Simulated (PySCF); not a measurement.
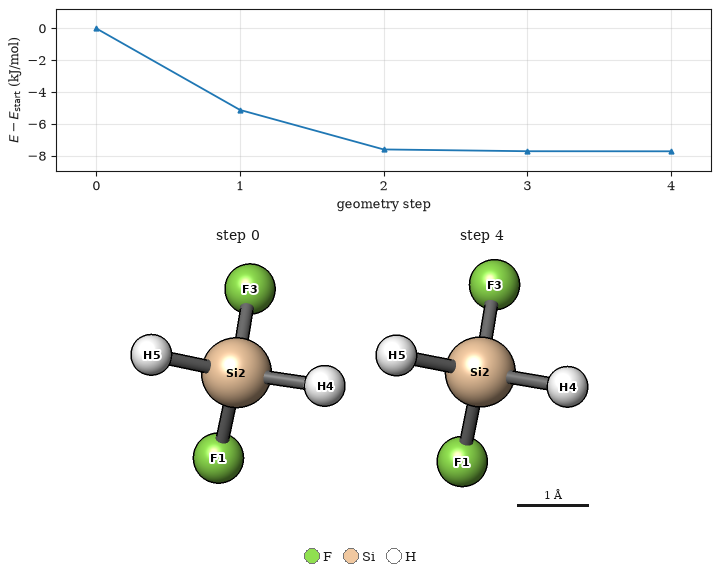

First and last geometry of a relaxation of SiH₂F₂, with the history of the run. A ball-and-stick model, seen at a tilt.

The start comes from GFN2-xTB. Its atoms were then displaced at random by about 0.01 Å.

The calculation used PySCF, PBE0-D3(BJ)/def2-TZVP geometry optimisation, gas phase. 

Question: Read the history and describe the run.

Answer: It converged. The largest moves after the best rigid fit, 0.062 Å, are those of Si2 and F3. Largest moves by element: F 0.062 Å, Si 0.061 Å, H 0.030 Å. Near-neighbour distances that change, for instance: Si2–H4 1.444 → 1.474 Å, Si2–H5 1.448 → 1.474 Å, Si2–F3 1.582 → 1.586 Å. Bond angles that change, for instance: F1–Si2–F3 101.5° → 108.0°, H4–Si2–H5 120.8° → 114.8°. The energy falls by 7.71 kJ/mol in 4 geometry steps. Cost: 22 s on 1 thread of Arm Neoverse N1, with other jobs on the host.
